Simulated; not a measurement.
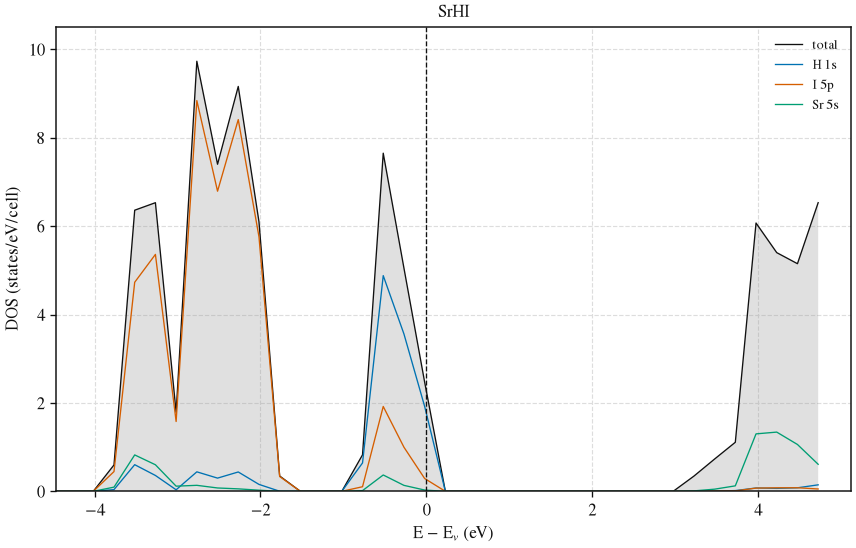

Density of states. Energies are counted from the top of the valence band. The partial curves are projected on Löwdin-orthogonalised atomic shells; they sum to less than the total at higher energies, where shells without a projector contribute.

System: SrHI, space group P1 (No. 1), 6 atoms in the cell, a structure borrowed from another compound.

DFT with r2SCAN, PAW plane waves, no spin polarisation, 4×4×2 k mesh, 500 eV cutoff, Fermi-Dirac smearing of 0.1 eV.

Q: Is there a gap at the Fermi level, and how wide?

A: There is a gap; over the k points computed it is 3.16 eV.

Q: Which states form the top of the valence band?

A: By projected weight, the top eV of the valence band is H 1s (75 %) and I 5p (20 %).

The structure was built from a prototype or by substitution, so it need not be a known phase. The atoms aren't at rest in this cell (largest force 2.4 eV/Å), so the relaxed material can differ. Spin-orbit coupling is left out, which matters for I.

Timing: the run behind this (6 atoms in its input) took 27 s (wall time) on one thread (processor not recorded). The program was a development build.
